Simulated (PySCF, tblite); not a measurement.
# CrClO₃−: changes of charge, part 2 of 3

tblite 0.8.0 and PySCF 2.14.0. Atoms count from 0.

## (8) Single point (CrClO3−): B3LYP-D3(BJ)/ma-def2-SVP in dichloromethane

Geometry: BP86-D3(BJ)/ma-def2-SVP.

What the job is given:

```
{"job": {"kind": "sp", "xc": "B3LYP", "basis": "ma-def2-SVP", "d3": "d3bj", "grid": 2, "solvent": "dichloromethane"}, "charge": -1, "multiplicity": 1}
Cr     0.066768     0.123734     0.056702
O     -0.016567    -0.020060     1.653852
O      1.592588     0.154588    -0.438099
O     -0.723437     1.429145    -0.443721
Cl    -0.905339    -1.684181    -0.864178
```

Standard output:

```text
final grid: 58624 points
cycle   1  E = -1730.1989903325  dE = -2.228e-04  |g| = 1.997e-02  |ddm| = 1.552e-01
cycle   2  E = -1730.1985621086  dE =  4.282e-04  |g| = 5.550e-02  |ddm| = 5.559e-02
cycle   3  E = -1730.1988025875  dE = -2.405e-04  |g| = 4.092e-02  |ddm| = 6.773e-02
cycle   4  E = -1730.1990878723  dE = -2.853e-04  |g| = 1.674e-03  |ddm| = 5.212e-02
cycle   5  E = -1730.1990884848  dE = -6.125e-07  |g| = 7.713e-04  |ddm| = 2.696e-03
cycle   6  E = -1730.1990884801  dE =  4.727e-09  |g| = 8.072e-04  |ddm| = 1.076e-03
cycle   7  E = -1730.1990886151  dE = -1.350e-07  |g| = 1.057e-04  |ddm| = 6.548e-04
cycle   8  E = -1730.1990886181  dE = -3.009e-09  |g| = 1.964e-05  |ddm| = 1.389e-04
converged SCF energy = -1730.1990886181
```

Run time: 2.8 s. Hardware: 1 thread of Arm Neoverse V1, shared host; peak memory 0.5 GiB.

## (9) Relaxing the molecule with GFN2-xTB

This step treats CrClO₃ (-2) (doublet).

What the job is given:

```
{"job": {"kind": "relax", "xc": "GFN2-xTB", "basis": "xTB"}, "charge": -2, "multiplicity": 2}
Cr     0.083000     0.117600     0.051400
O     -0.027300    -0.011400     1.630800
O      1.610000     0.147000    -0.434900
O     -0.725900     1.443800    -0.464300
Cl    -0.908600    -1.688000    -0.852800
```

Standard output:

```text
step      E/eV     max force
  0    -520.20690    1.846
  1    -520.32868    1.660
  2    -520.48366    1.386
  3    -520.53499    0.974
  4    -520.56325    0.745
  5    -520.59037    0.520
  6    -520.62161    0.558
  7    -520.69330    4.222
  8    -520.74717    2.952
  9    -520.86761    3.042
 10    -520.88980    1.695
 11    -520.99018    1.478
 12    -521.03932    1.386
 13    -521.19502    1.094
 14    -521.25756    1.076
 15    -521.29731    0.811
 16    -521.31255    0.243
 17    -521.31583    0.211
 18    -521.32397    0.354
 19    -521.33381    0.478
 20    -521.34100    0.312
 21    -521.34259    0.097
 22    -521.34274    0.025
 23    -521.34276    0.015
 24    -521.34278    0.015
 25    -521.34280    0.014
 26    -521.34283    0.010
```

Along the way:

```tsv
step	energy from step 0 (eV)	largest force (eV/Å)
0	0.0000	1.8461
1	-0.1218	1.6603
2	-0.2768	1.3862
3	-0.3281	0.9741
4	-0.3564	0.7450
5	-0.3835	0.5196
6	-0.4147	0.5584
7	-0.4864	4.2225
8	-0.5403	2.9516
9	-0.6607	3.0423
10	-0.6829	1.6946
11	-0.7833	1.4785
12	-0.8324	1.3863
13	-0.9881	1.0937
14	-1.0507	1.0764
15	-1.0904	0.8108
16	-1.1056	0.2429
17	-1.1089	0.2106
18	-1.1171	0.3537
19	-1.1269	0.4778
20	-1.1341	0.3125
21	-1.1357	0.0965
22	-1.1358	0.0245
23	-1.1359	0.0148
24	-1.1359	0.0150
25	-1.1359	0.0142
26	-1.1359	0.0099
```

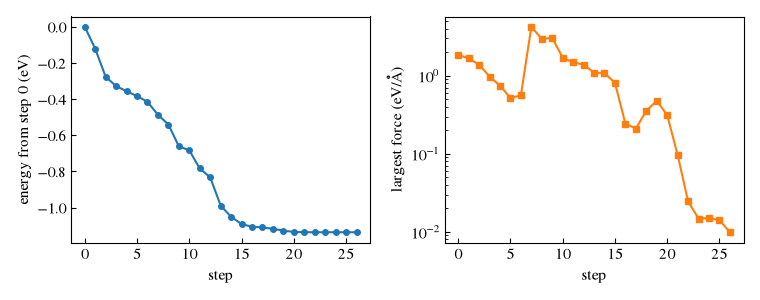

Energy and largest force along the relaxation.

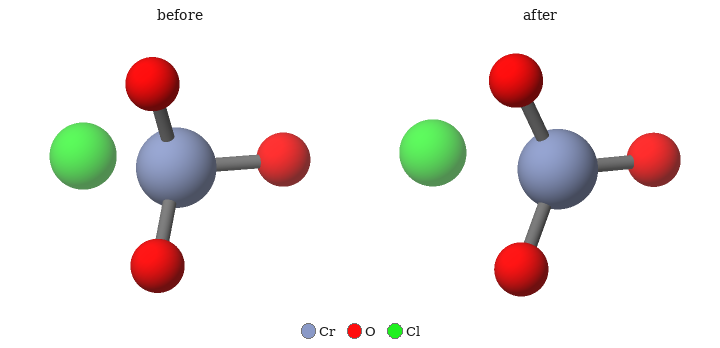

The geometry before (left) and after (right).

Close pairs (by a distance rule), those that changed most:

```tsv
bond	before (Å)	after (Å)	change (Å)
Cr0–Cl4	2.250	3.082	+0.833
Cr0–O3	1.637	1.592	-0.045
Cr0–O2	1.603	1.592	-0.011
Cr0–O1	1.588	1.592	+0.003
```

The next job starts from the end point, and lists it.

## (10) Harmonic vibrations with GFN2-xTB

What the job is given:

```
{"job": {"kind": "ir", "xc": "GFN2-xTB", "basis": "xTB"}, "charge": -2, "multiplicity": 2}
Cr     0.244116     0.421831     0.202000
O     -0.016266    -0.030703     1.705471
O      1.656012     0.123393    -0.469277
O     -0.707496     1.518651    -0.449968
Cl    -1.145109    -2.024241    -1.058040
```

Standard output:

```text
mode    cm-1     km/mol
  1      78.4      1.48
  2      81.6      1.48
  3      93.9      6.51
  4     303.3     23.67
  5     304.5     23.72
  6     354.9    191.79
  7     743.6     21.06
  8     870.5    159.36
  9     871.5    159.53
ZPE 22.145  H(298)-E 41.766  G(298)-E -60.514 kJ/mol  S 343.05 J/(mol K)
```

The strongest bands and the atoms that carry them (share of the mass-weighted mode):

```tsv
cm⁻¹	km/mol	atoms
78	1.5	O3 52 %, O1 22 %, Cl4 14 %
94	6.5	Cl4 73 %
303	23.7	O2 44 %, O1 33 %, Cr0 17 %
304	23.7	O3 49 %, O1 22 %, Cr0 17 %, O2 11 %
355	191.8	Cr0 52 %, O2 16 %, O1 16 %, O3 16 %
744	21.1	O2 33 %, O3 33 %, O1 33 %
870	159.4	O3 45 %, Cr0 32 %, O1 14 %
872	159.5	O2 37 %, Cr0 32 %, O1 32 %
```

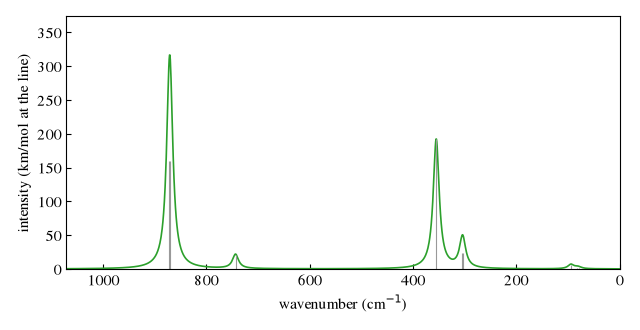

The infrared spectrum from these modes, unscaled. Lines are broadened to a width of 14 cm⁻¹ (Lorentzian).

## (11) Relaxing the molecule at BP86-D3(BJ)/ma-def2-SVP

This step treats CrClO3 (-2) (doublet).

What the job is given:

```
{"job": {"xc": "BP86", "basis": "ma-def2-SVP", "d3": "d3bj", "grid": 1, "kind": "geom"}, "charge": -2, "multiplicity": 2}
Cr     0.066768     0.123734     0.056702
O     -0.016567    -0.020060     1.653852
O      1.592588     0.154588    -0.438099
O     -0.723437     1.429145    -0.443721
Cl    -0.905339    -1.684181    -0.864178
```

Standard output:

```text
step   0  E = -1730.28372166  max force = 0.000384
step   1  E = -1730.22834508  max force = 0.225693
step   2  E = -1730.27248031  max force = 0.103477
step   3  E = -1730.28151234  max force = 0.045384
step   4  E = -1730.28331319  max force = 0.020029
step   5  E = -1730.28365838  max force = 0.008291
step   6  E = -1730.28371106  max force = 0.001822
step   7  E = -1730.28372651  max force = 0.000804
step   8  E = -1730.28371943  max force = 0.001593
step   9  E = -1730.28372637  max force = 0.000393
optimisation converged
```

Run time: 2.8 min. Hardware: 1 thread of Arm Neoverse V1, shared host; peak memory 0.44 GiB.

The steps of the relaxation: (the energy doesn't fall at every step)

```tsv
step	energy from step 0 (eV)	largest force component (eV/Å)
0	0.0000	0.0197
1	1.5069	11.6056
2	0.3059	5.3210
3	0.0601	2.3337
4	0.0111	1.0299
5	0.0017	0.4263
6	0.0003	0.0937
7	-0.0001	0.0413
8	0.0001	0.0819
9	-0.0001	0.0202
```

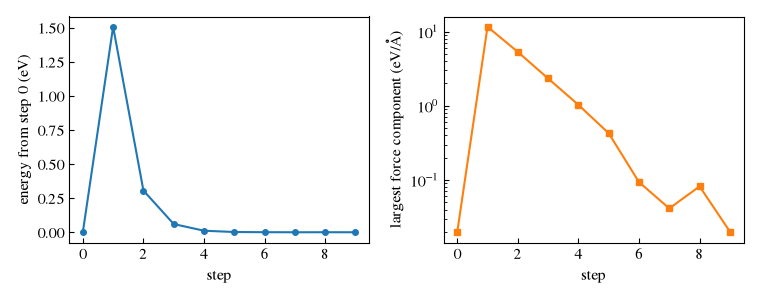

Energy and force, step by step.

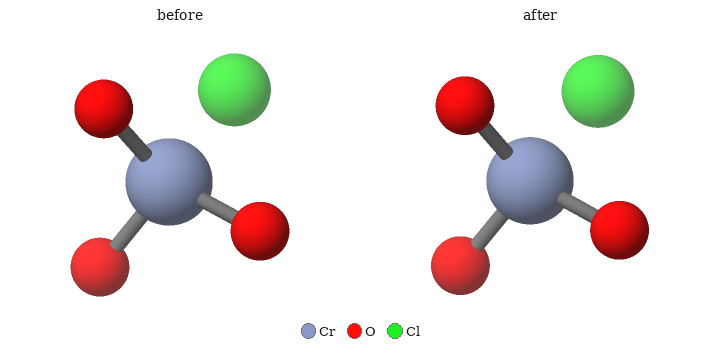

Before and after, at one scale.

Distances of close pairs at the start and the end, largest changes first:

```tsv
bond	before (Å)	after (Å)	change (Å)
Cr0–Cl4	2.250	2.248	-0.002
Cr0–O1	1.606	1.605	-0.001
Cr0–O2	1.604	1.604	-0.000
Cr0–O3	1.606	1.606	-0.000
```

The final coordinates are the input of the step that follows.

```tsv
at the end point	value
point group (found at 0.08 Å tolerance)	C3v
rotational constants (GHz, main isotopes)	4.515, 2.278, 2.277
⟨S²⟩	0.750
```

## (12) Single point (CrClO₃−): B3LYP-D3(BJ)/ma-def2-SVP

Geometry: BP86-D3(BJ)/ma-def2-SVP, that of another charge or spin state.

What the job is given:

```
{"job": {"kind": "sp", "xc": "B3LYP", "basis": "ma-def2-SVP", "d3": "d3bj", "grid": 2}, "charge": -1, "multiplicity": 1}
Cr     0.068400     0.122785     0.059413
O     -0.027362    -0.056993     1.651570
O      1.596389     0.151597    -0.427929
O     -0.711785     1.442975    -0.416865
Cl    -0.911617    -1.657110    -0.901610
```

Standard output:

```text
coarse grid: 29312 points
cycle   1  E = -1729.8439973183  dE =  1.335e-01  |g| = 1.199e+00  |ddm| = 4.756e+00
cycle   2  E = -1722.7008336239  dE =  7.143e+00  |g| = 6.201e+00  |ddm| = 7.345e+00
cycle   3  E = -1729.7952949846  dE = -7.094e+00  |g| = 1.226e+00  |ddm| = 9.617e+00
cycle   4  E = -1730.1065535245  dE = -3.113e-01  |g| = 3.024e-01  |ddm| = 2.908e+00
cycle   5  E = -1730.1198331325  dE = -1.328e-02  |g| = 1.358e-01  |ddm| = 5.018e-01
cycle   6  E = -1730.1236965526  dE = -3.863e-03  |g| = 6.403e-02  |ddm| = 1.536e-01
cycle   7  E = -1730.1240593174  dE = -3.628e-04  |g| = 3.814e-02  |ddm| = 4.945e-02
cycle   8  E = -1730.1243287831  dE = -2.695e-04  |g| = 9.573e-03  |ddm| = 2.737e-02
cycle   9  E = -1730.1243437443  dE = -1.496e-05  |g| = 8.968e-04  |ddm| = 1.134e-02
cycle  10  E = -1730.1243437768  dE = -3.249e-08  |g| = 7.849e-04  |ddm| = 1.237e-03
final grid: 58624 points
cycle  11  E = -1730.1241878671  dE =  2.384e-06  |g| = 3.571e-03  |ddm| = 3.333e-03
cycle  12  E = -1730.1241349602  dE =  5.291e-05  |g| = 1.692e-02  |ddm| = 1.594e-02
cycle  13  E = -1730.1241889255  dE = -5.397e-05  |g| = 3.035e-03  |ddm| = 1.477e-02
cycle  14  E = -1730.1241904135  dE = -1.488e-06  |g| = 4.368e-05  |ddm| = 2.881e-03
cycle  15  E = -1730.1241904139  dE = -4.229e-10  |g| = 1.474e-05  |ddm| = 7.105e-05
converged SCF energy = -1730.1241904139
```

Run time: 3.4 s. Hardware: 1 thread of Arm Neoverse V1, shared host; peak memory 0.49 GiB.

## (13) Single point (CrClO₃ (-2) (doublet)): B3LYP-D3(BJ)/ma-def2-SVP

Geometry: BP86-D3(BJ)/ma-def2-SVP.

What the job is given:

```
{"job": {"kind": "sp", "xc": "B3LYP", "basis": "ma-def2-SVP", "d3": "d3bj", "grid": 2}, "charge": -2, "multiplicity": 2}
Cr     0.068400     0.122785     0.059413
O     -0.027362    -0.056993     1.651570
O      1.596389     0.151597    -0.427929
O     -0.711785     1.442975    -0.416865
Cl    -0.911617    -1.657110    -0.901610
```

Standard output:

```text
final grid: 58624 points
cycle   1  E = -1727.7723220844  dE =  2.112e+00  |g| = 1.878e+00  |ddm| = 2.165e+01
cycle   2  E = -1705.8973448571  dE =  2.187e+01  |g| = 5.099e+00  |ddm| = 3.767e+01
cycle   3  E = -1724.1125415494  dE = -1.822e+01  |g| = 4.070e+00  |ddm| = 3.160e+01
cycle   4  E = -1728.9133420886  dE = -4.801e+00  |g| = 1.635e+00  |ddm| = 5.005e+00
cycle   5  E = -1729.3102594866  dE = -3.969e-01  |g| = 1.390e+00  |ddm| = 1.761e+00
cycle   6  E = -1729.5312206224  dE = -2.210e-01  |g| = 1.202e+00  |ddm| = 7.380e-01
cycle   7  E = -1729.6206725856  dE = -8.945e-02  |g| = 1.052e+00  |ddm| = 1.789e-01
cycle   8  E = -1729.7889142896  dE = -1.682e-01  |g| = 7.981e-01  |ddm| = 8.077e-01
cycle   9  E = -1729.8979981920  dE = -1.091e-01  |g| = 5.527e-01  |ddm| = 3.616e-01
cycle  10  E = -1729.7839815821  dE =  1.140e-01  |g| = 7.362e-01  |ddm| = 1.404e+01
cycle  11  E = -1729.9778045808  dE = -1.938e-01  |g| = 3.258e-01  |ddm| = 9.150e-01
cycle  12  E = -1730.0188029176  dE = -4.100e-02  |g| = 1.396e-01  |ddm| = 5.735e-01
cycle  13  E = -1730.0221682645  dE = -3.365e-03  |g| = 1.218e-01  |ddm| = 1.715e-01
cycle  14  E = -1730.0266488468  dE = -4.481e-03  |g| = 5.512e-02  |ddm| = 1.414e-01
cycle  15  E = -1730.0276734656  dE = -1.025e-03  |g| = 1.959e-02  |ddm| = 7.639e-02
cycle  16  E = -1730.0278756548  dE = -2.022e-04  |g| = 2.444e-03  |ddm| = 4.971e-02
cycle  17  E = -1730.0278849596  dE = -9.305e-06  |g| = 1.658e-03  |ddm| = 1.428e-02
cycle  18  E = -1730.0278935998  dE = -8.640e-06  |g| = 8.356e-04  |ddm| = 1.447e-02
cycle  19  E = -1730.0279001842  dE = -6.584e-06  |g| = 3.730e-04  |ddm| = 1.341e-02
cycle  20  E = -1730.0279014222  dE = -1.238e-06  |g| = 1.520e-04  |ddm| = 5.756e-03
cycle  21  E = -1730.0279015815  dE = -1.594e-07  |g| = 1.206e-04  |ddm| = 4.005e-03
cycle  22  E = -1730.0279016077  dE = -2.617e-08  |g| = 8.140e-05  |ddm| = 2.062e-03
cycle  23  E = -1730.0279016116  dE = -3.898e-09  |g| = 4.111e-05  |ddm| = 3.272e-04
converged SCF energy = -1730.0279016116
```

It took 72 s on 1 thread of Arm Neoverse V1, shared host; peak memory 0.51 GiB.

## (14) Single point (CrClO3 (-2) (doublet)): B3LYP-D3(BJ)/ma-def2-SVP in dichloromethane

Geometry: BP86-D3(BJ)/ma-def2-SVP.

What the job is given:

```
{"job": {"kind": "sp", "xc": "B3LYP", "basis": "ma-def2-SVP", "d3": "d3bj", "grid": 2, "solvent": "dichloromethane"}, "charge": -2, "multiplicity": 2}
Cr     0.068400     0.122785     0.059413
O     -0.027362    -0.056993     1.651570
O      1.596389     0.151597    -0.427929
O     -0.711785     1.442975    -0.416865
Cl    -0.911617    -1.657110    -0.901610
```

Standard output:

```text
final grid: 58624 points
cycle   1  E = -1730.1919772502  dE =  4.999e-03  |g| = 5.089e-01  |ddm| = 1.416e+01
cycle   2  E = -1728.5427741727  dE =  1.649e+00  |g| = 1.722e+00  |ddm| = 4.698e+00
cycle   3  E = -1730.1537413420  dE = -1.611e+00  |g| = 6.936e-01  |ddm| = 4.416e+00
cycle   4  E = -1730.2167848327  dE = -6.304e-02  |g| = 5.176e-01  |ddm| = 1.844e-01
cycle   5  E = -1730.2306165108  dE = -1.383e-02  |g| = 4.680e-01  |ddm| = 1.841e-01
cycle   6  E = -1730.2905074115  dE = -5.989e-02  |g| = 2.195e-01  |ddm| = 3.358e-01
cycle   7  E = -1730.3068368322  dE = -1.633e-02  |g| = 5.374e-02  |ddm| = 2.533e-01
cycle   8  E = -1730.3075835045  dE = -7.467e-04  |g| = 3.719e-02  |ddm| = 8.309e-02
cycle   9  E = -1730.3081013152  dE = -5.178e-04  |g| = 1.081e-02  |ddm| = 3.107e-02
cycle  10  E = -1730.3081587345  dE = -5.742e-05  |g| = 1.105e-03  |ddm| = 1.333e-02
cycle  11  E = -1730.3081624254  dE = -3.691e-06  |g| = 6.337e-04  |ddm| = 5.569e-03
...
cycle  98  E = -1730.3081516728  dE = -5.188e-07  |g| = 2.148e-04  |ddm| = 1.003e-02
cycle  99  E = -1730.3081513952  dE =  2.777e-07  |g| = 2.114e-04  |ddm| = 4.417e-03
cycle 100  E = -1730.3081523295  dE = -9.343e-07  |g| = 2.687e-04  |ddm| = 1.494e-02
cycle 101  E = -1730.3081526894  dE = -3.599e-07  |g| = 1.693e-04  |ddm| = 4.674e-03
cycle 102  E = -1730.3081499403  dE =  2.749e-06  |g| = 1.384e-04  |ddm| = 6.240e-02
cycle 103  E = -1730.3081498877  dE =  5.266e-08  |g| = 1.122e-04  |ddm| = 6.271e-03
cycle 104  E = -1730.3081498482  dE =  3.951e-08  |g| = 1.664e-04  |ddm| = 2.101e-02
cycle 105  E = -1730.3081498827  dE = -3.455e-08  |g| = 1.510e-04  |ddm| = 3.347e-03
cycle 106  E = -1730.3081499139  dE = -3.115e-08  |g| = 1.567e-04  |ddm| = 2.788e-03
cycle 107  E = -1730.3081499110  dE =  2.821e-09  |g| = 8.343e-05  |ddm| = 9.868e-04
converged SCF energy = -1730.3081499110
```

Run time: 49 s. Hardware: 1 thread of Arm Neoverse V1, shared host; peak memory 0.51 GiB.

[end of part 2 of 3]
